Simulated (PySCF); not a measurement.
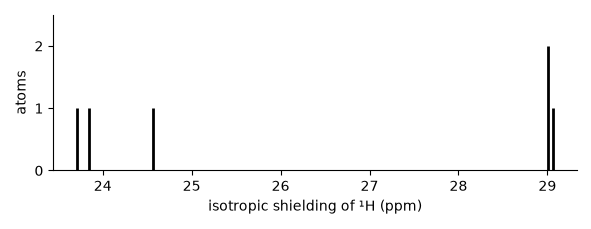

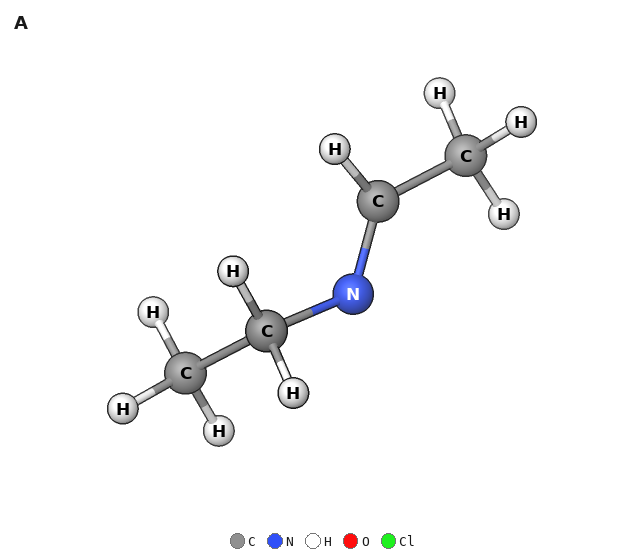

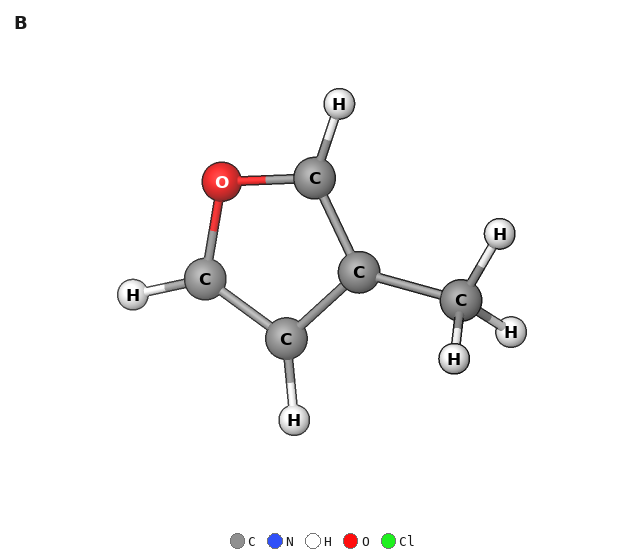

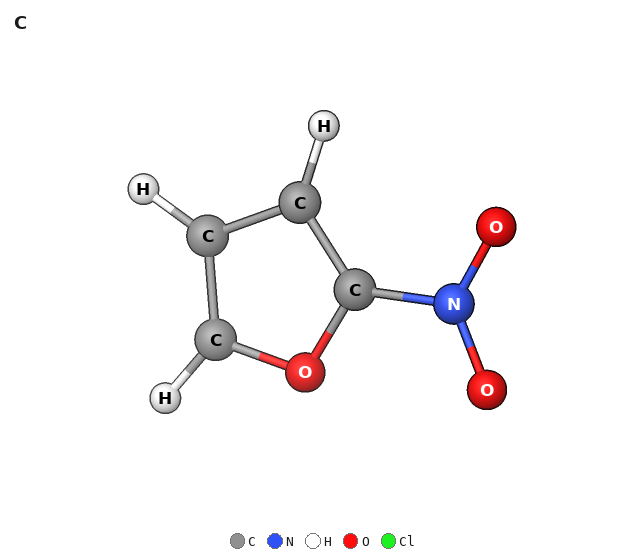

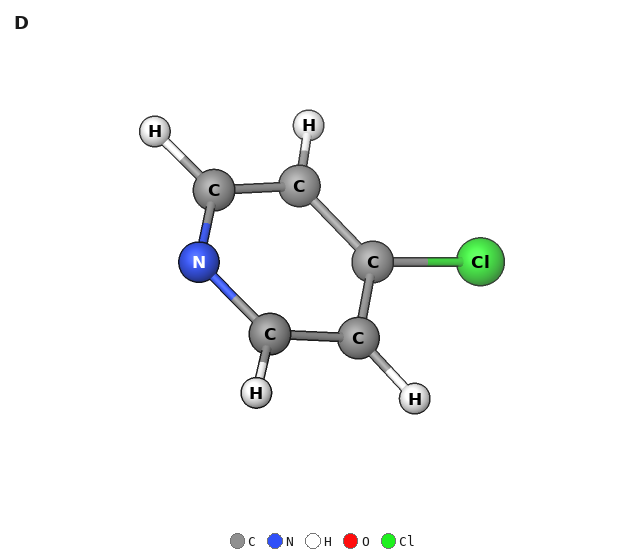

The sticks are computed shieldings of one of the molecules, for one fixed geometry (PBE0-D3(BJ)/def2-SVP) without averaging over rotations. Low shielding means a high chemical shift. Method: GIAO PBE0/pcSseg-1 NMR shielding, non-relativistic, IEF-PCM acetone (PySCF 2.14.0).

### Which molecule gives this pattern?

B, `Cc1ccoc1`. Its 6 H atoms give lines at 23.71, 23.84, 24.56, 29.01 (2 atoms), 29.06 ppm.

Timing: 4 timed runs behind this (PBE0/pcSseg-1 NMR shielding; inputs of 11 to 14 atoms) took 9.5 to 14 s of wall time each, on one thread of Arm Neoverse V1 or Arm Neoverse V2 (where recorded). Some hosts were shared, so the times are rough.
